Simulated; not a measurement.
**One shape, several levels: triplet PH3**

Aim: a comparison of 6 runs (U-r2SCAN/6-31G, U-r2SCAN0/3-21G, UB2PLYP/6-31G, UCAM-B3LYP/3-21G, UCAM-B3LYP/6-31G, RPA@PBE/6-31G) of triplet PH3. 

The calculation is run with an electronic-structure code.

60 further runs of the same task are left out: 2 that didn't finish, 58 set aside as unsound or not needed.

### Step 1. The molecule

PH3 has 4 atoms, charge 0, and is taken as a triplet. As SMILES of the parent species, `P`. The coordinates come from a PBE0-D4/def2-TZVP relaxation. That shape belongs to the parent species and isn't relaxed for this state.

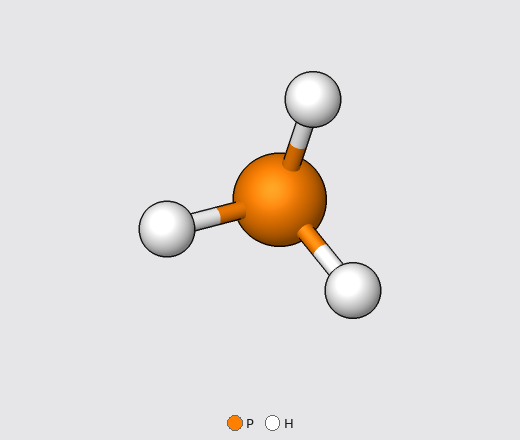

Viewed from a chosen angle; phosphorus orange, hydrogen white.

### Step 2. The energy at U-r2SCAN/6-31G (run 1)

Contents of run.yaml:

```yaml
crystal:
  periodic: [false, false, false]
  atoms:
    - {symbol: P, position_ang: [0.346000, -0.326500, -0.332800]}
    - {symbol: H, position_ang: [0.630900, -0.034000, 1.027000]}
    - {symbol: H, position_ang: [-1.005500, -0.663000, -0.057200]}
    - {symbol: H, position_ang: [0.028700, 1.023500, -0.636900]}
basis:
  gaussian: {orbitals: 6-31G}
magnetization: {spin_polarized: true, initial_magnetization: 2}
hamiltonian: {xc: r2scan}
accuracy: high
```

The run is started by

```bash
dft run run.yaml --threads 1 --pin off --max-ram 2610MiB --events-out events.jsonl --progress --plain --runs-dir runs
```

The log of the run:

```text
Warning: RAYON_NUM_THREADS=1 ignored (pool sized by the plan → 1); use --threads N
Functional definition: r2SCAN
  name "r2SCAN"
  parameter k0 = 0.174
  parameter k1 = 0.065
  parameter a1 = 4.9479
  exchange = r2scan_x(k0 = k0, k1 = k1, a1 = a1)
  correlation = r2scan_c
408 factors; integrals over basis functions are off by at most 3.9e-9 eV
mean field evaluation 1: about -9328.2128 eV, gradient 4.3e0 eV
mean field evaluation 2: about -9328.3990 eV, gradient 2.0e0 eV
mean field evaluation 4: about -9328.4362 eV, gradient 3.9e-1 eV
mean field evaluation 8: about -9328.4330 eV, gradient 5.2e-2 eV
mean field evaluation 16: about -9328.4337 eV, gradient 7.0e-3 eV
mean field evaluation 32: about -9328.4337 eV, gradient 4.1e-7 eV
mean field evaluation 64: about -9328.4340 eV, gradient 6.5e-6 eV
mean field -9328.43403307 eV, -342.8136276756 hartree, gradient 3.0e-8 eV, S^2 2.003473; 6 other end points of the search recorded, 0 dependent functions left out
reference -9328.43403445 eV, -342.8136277263 hartree; 10, 8 occupied and 9, 11 virtual orbitals, 408 factors
Total energy: -9328.43403445 eV, -342.8136277263 hartree
```

Run time: 14 s. Hardware: 1 thread of Arm Neoverse V1, shared host; peak memory 0.17 GiB.

### Step 3. A single-point energy at U-r2SCAN0/3-21G (run 2)

Contents of input.yaml:

```yaml
crystal:
  periodic: [false, false, false]
  atoms:
    - symbol: P
      position_ang: [0.346000, -0.326500, -0.332800]
    - symbol: H
      position_ang: [0.630900, -0.034000, 1.027000]
    - symbol: H
      position_ang: [-1.005500, -0.663000, -0.057200]
    - symbol: H
      position_ang: [0.028700, 1.023500, -0.636900]
basis:
  gaussian:
    orbitals: 3-21G.json
magnetization:
  spin_polarized: true
  initial_magnetization: 2
hamiltonian:
  xc: {name: r2SCAN0}
accuracy: high
```

The basis set 3-21G is read from a file made from the Basis Set Exchange's data (not shown).

The run is started by

```bash
dft run input.yaml --threads 1 --pin off --max-ram 2610MiB --events-out events.jsonl --progress --plain --runs-dir runs
```

The log of the run:

```text
Warning: RAYON_NUM_THREADS=1 ignored (pool sized by the plan → 1); use --threads N
Functional definition: r2SCAN0
  name "r2SCAN0"
  parameter a = 0.25
[... 3 set-up lines as earlier in the session ...]
  exchange = (1 - a)*r2scan_x(k0 = k0, k1 = k1, a1 = a1) + a*exact_x
[... 1 set-up line as earlier in the session ...]
373 factors; integrals over basis functions are off by at most 2.1e-9 eV
mean field evaluation 1: about -9281.2387 eV, gradient 3.2e0 eV
mean field evaluation 2: about -9281.3598 eV, gradient 1.1e0 eV
mean field evaluation 4: about -9281.3816 eV, gradient 1.7e-1 eV
mean field evaluation 8: about -9281.3711 eV, gradient 2.7e-2 eV
mean field evaluation 16: about -9281.3542 eV, gradient 1.0e0 eV
mean field evaluation 32: about -9281.3736 eV, gradient 1.9e-6 eV
mean field evaluation 64: about -9281.3733 eV, gradient 9.0e-2 eV
mean field -9281.37396135 eV, -341.0842019385 hartree, gradient 2.6e-8 eV, S^2 2.004465; 4 other end points of the search recorded, 0 dependent functions left out
reference -9281.37396205 eV, -341.0842019639 hartree; 10, 8 occupied and 9, 11 virtual orbitals, 373 factors
Total energy: -9281.37396205 eV, -341.0842019639 hartree
```

Wall time 18 s (1 thread of Arm Neoverse V1, shared host); peak memory 0.17 GiB.

Runs 3 to 5 aren't shown in full; the table further down has their settings and results.

### Step 4. A single-point energy at RPA@PBE/6-31G (run 6)

Contents of molecule.yaml:

```yaml
basis:
  gaussian: {orbitals: 6-31G}
crystal:
  periodic: [false, false, false]
  atoms:
    - {symbol: P, position_ang: [0.346000, -0.326500, -0.332800]}
    - {symbol: H, position_ang: [0.630900, -0.034000, 1.027000]}
    - {symbol: H, position_ang: [-1.005500, -0.663000, -0.057200]}
    - {symbol: H, position_ang: [0.028700, 1.023500, -0.636900]}
magnetization: {spin_polarized: true, initial_magnetization: 2}
hamiltonian: {xc: pbe}
correlation: {method: rpa, frozen_orbitals: {H: 0, P: 5}}
accuracy: high
```

The run is started by

```bash
dft run molecule.yaml --threads 1 --pin off --max-ram 2610MiB --events-out events.jsonl --progress --plain --runs-dir runs
```

The log of the run, cut to the lines that bear on the results:

```text
Warning: RAYON_NUM_THREADS=1 ignored (pool sized by the plan → 1); use --threads N
Functional definition: PBE
  name "PBE"
[...]
408 factors; integrals over basis functions are off by at most 3.9e-9 eV
[...]
mean field -9324.70051774 eV, -342.6764235178 hartree, gradient 3.1e-8 eV, S^2 2.001939; 7 other end points of the search recorded, 0 dependent functions left out
5 core orbitals not correlated: weight in the atoms' cores, before any rotation towards them, 1.000 or more for the frozen orbitals, at most 0.000 for the correlated occupied ones
reference -9310.60494316 eV, -342.1584207064 hartree; 5, 3 occupied and 9, 11 virtual orbitals, 408 factors
Total energy: -9314.13962297 eV, -342.2883177935 hartree
```

Wall time 7.2 s (1 thread of Arm Neoverse V1, shared host); peak memory 0.12 GiB.

### Step 5. Overview of the runs

```csv
run,level,frozen core orbitals,energy (Eh),⟨S²⟩,wall time
1,U-r2SCAN/6-31G,–,-342.813628,2.003,14 s
2,U-r2SCAN0/3-21G,–,-341.084202,2.004,18 s
3,UB2PLYP/6-31G,5,-342.666142,2.004,5.1 s
4,UCAM-B3LYP/3-21G,–,-341.124304,2.002,6.6 s
5,UCAM-B3LYP/6-31G,–,-342.836116,2.002,13 s
6,RPA@PBE/6-31G,5,-342.288318,2.002,7.2 s
```

### Step 6. Summary of results

| quantity | value |
| --- | --- |
| run 6: total energy | -342.28832 Eh |
| run 6: RPA correlation energy (valence) | -129.9 mEh |
| run 6: ⟨S²⟩ of the reference determinant | 2.002 |

In words: Totals of different functionals can't be ranked against each other. All runs together took 65 s, the longest 18 s.
